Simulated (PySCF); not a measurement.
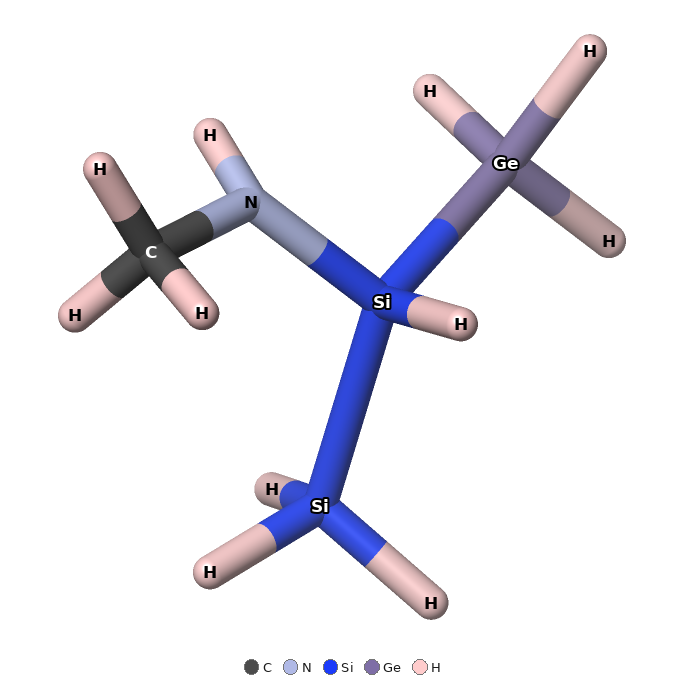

The computed structure is the end point of a GFN2-xTB optimisation. No frequency run is at hand to confirm it as a minimum. Properties computed with PBE0/def2-SVPD, gas phase (PySCF 2.14.0). Excitations: vertical, linear response.

**Give the lowest vertical singlet excitation at this level.**

4.93 eV.

**Estimate the dipole moment.**

1.54 D.

**What is the brightest of the 6 lowest singlets?**

6.49 eV.

**Estimate the HOMO energy (Kohn–Sham orbital).**

−6.74 eV.

The geometry is semi-empirical. Around Ge, Si such bond lengths and angles can be off by a tenth of an ångström or more and by several degrees, and values that hang on the shape move with them.

The TDDFT PBE0/def2-SVPD run behind this (16 atoms in its input) took 85 s of wall time on one thread (processor not recorded).
